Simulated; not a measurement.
# Run report: Hf, single-point calculation

The run: single-point calculation of Hf (1 atom in the cell). Method and program: DFT, PBE, dispersion d3bjatm, plane waves, PAW.

The structure was made by a generator, so it may or may not be a known phase. The run did not end well.

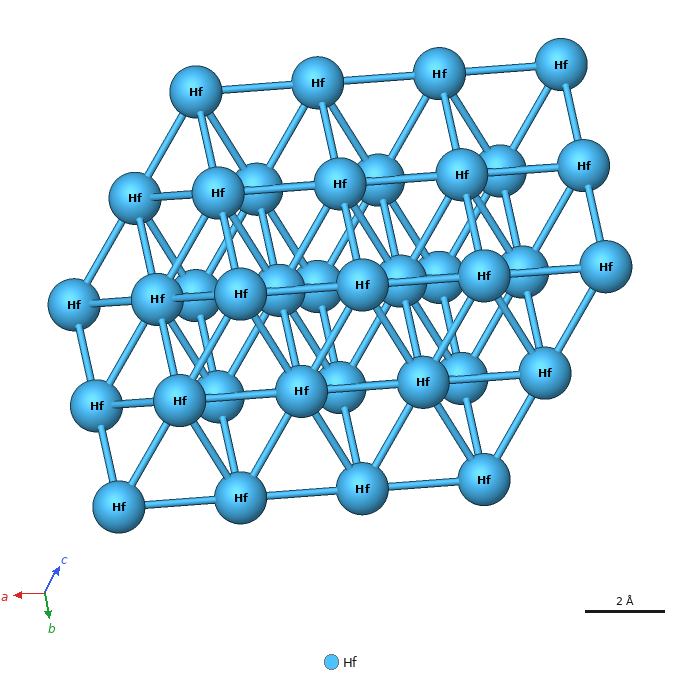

*The structure (ball-and-stick view of the cell of the calculation, repeated 3 × 2 × 2, seen at an oblique angle). An atom can appear more than once, as a periodic image.*

Near neighbours in the periodic cell (some may lie outside the picture): Hf has 12 Hf at 3.17 Å.

Input
```yaml
crystal:
  lattice:
    - [-1.5856408244, 1.5856408244, 2.2422851305]
    - [1.5856408244, -1.5856408244, 2.2422851305]
    - [1.5856408244, 1.5856408244, -2.2422851305]
  atoms:
    - { symbol: Hf, position: [0.0, 0.0, 0.0] }
  symmetry: { detect: false }
basis:
  ecutwfc: 420
kpoints:
  mp_grid: { grid: [24, 24, 24] }
hamiltonian:
  xc: pbe
  dispersion: d3bjatm
scf:
  occupations: { method: gaussian, width: 0.1 }
output:
  forces: true
  eigenvalues: true
  stress: true
```

Hardware: 1 thread of Arm Neoverse N1, 98 GiB of memory available, shared host.

Launched with:
```bash
dft run input.yaml --threads 1 --pin off --max-ram 2560MiB --backend cpu --events-out ev --progress --plain --runs-dir out
```

What the program printed
```
Engine: dft, aarch64-unknown-linux-gnu
Pseudopotentials: kind: paw
Pseudopotential: Hf, paw, valence charge 26, recommended cutoff 420 eV (normal), Hf.paw
Functional definition: PBE
  parameter kappa = 0.804
  parameter beta = 0.06672455060314922
  exchange = pbe_x(kappa = kappa, mu = beta*pi^2/3)
  correlation = pbe_c(beta = beta)
Crystal: 1 atoms, lattice volume = 22.551 Å³
Basis set: ecut = 420 eV, 459 PW (Γ), exchange–correlation on 48×48×48 points (8 copies of the dense FFT grid, shifted against one another)
Bands: 17, of which v1, the nominal top of the filled ones, is band 13 counted from 1 (12 counted from 0)
Symmetry: 1 space group operations
k-points: 6916 of 13824 (time reversal used)
Non-local potential: Hf, projectors of the file, l = 0: 3, l = 1: 2, l = 2: 2, l = 3: 3
PAW form: soft (Blöchl's): semilocal exchange-correlation on the pseudo side does not see the compensation charge
PAW one-centre angular grid: Hf, 590 points (default); XC on 64 Gauss nodes
Initial density: superposition of atomic densities (neutral atoms: chi_scale 0, normalization atom), corrected by the library's trained network
Initial wavefunctions: pseudopotential atomic-orbital guess
Functional: x = pbe(κ = 0.804, μ = 0.2195149727645171), c = pbe(β = 0.06672455060314922)
SCF iter   1: F=—  HF=-15721.706940 eV  |F-HF|=—  |Δ(HF+E_count)|=         —  Δρ=2.08e-3  dr2=5.05e-4  ethr=1.77e-3  ⟨swp⟩=4.8  Hψ=496468  notcnv=0
preconditioner: auto → none  [metal: Δε(μ)=0.003 eV  Ē_g=18.499 eV  σ=0.100 eV  W_gap=0.01  n_scr=8 (ndim 8)  ℏωp=38.3 eV  f_vac=0.000  D(μ)=1.50/eV (n_scr^D=14)  sad-step TF]
the mixing steps aren't corrected for partly filled atomic shells, since the memory limit or a GPU had no room for it. The iterations and, of several solutions, the one reached can differ
SCF iter   2: F=—  HF=-15721.706932 eV  |F-HF|=—  |Δ(HF+E_count)|=   7.98e-6  Δρ=1.31e-3  dr2=2.26e-4  ethr=1.94e-6  ⟨swp⟩=2.5  Hψ=244157  notcnv=0
SCF iter   3: F=—  HF=-15721.707016 eV  |F-HF|=—  |Δ(HF+E_count)|=   8.45e-5  Δρ=1.36e-4  dr2=2.17e-6  ethr=8.68e-7  ⟨swp⟩=2.0  Hψ=199822  notcnv=0  defer=17
SCF iter   4: F=—  HF=-15721.707001 eV  |F-HF|=—  |Δ(HF+E_count)|=   1.59e-5  Δρ=1.02e-4  dr2=1.21e-6  ethr=8.34e-9  ⟨swp⟩=3.1  Hψ=235940  notcnv=0
```

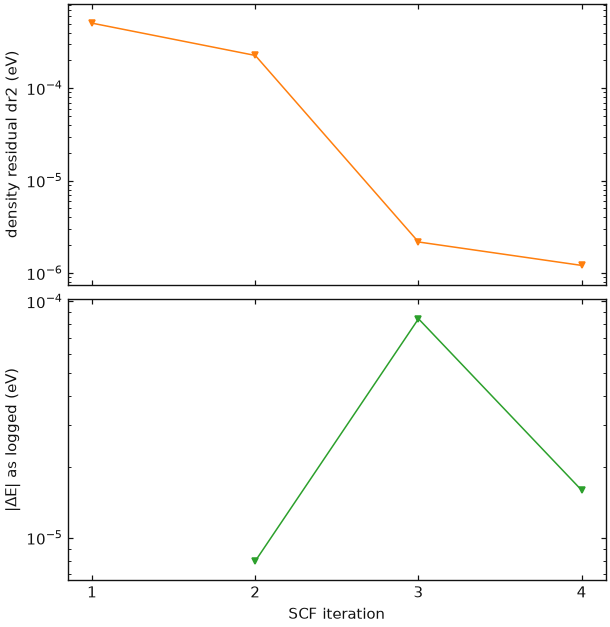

*Convergence of the self-consistent field: density residual dr2 and size of the energy change against the SCF iteration.*

The run ended after 4 iterations.

```
Error: SIGTERM received: cancelled by the caller after 4 completed SCF iterations
```

Outcome

| quantity | value |
| --- | --- |
| outcome | stopped at the time limit |
| space group (tolerance 0.01 Å) | Fm-3m (225) |
| wall time | 4 min |
| peak memory | 2.6 GiB |

Diagnosis

Settings chosen away from the usual ones: hamiltonian.dispersion set to d3bjatm; crystal.symmetry set to {"detect": false}. The run was cut off by its time limit, so the output is incomplete.
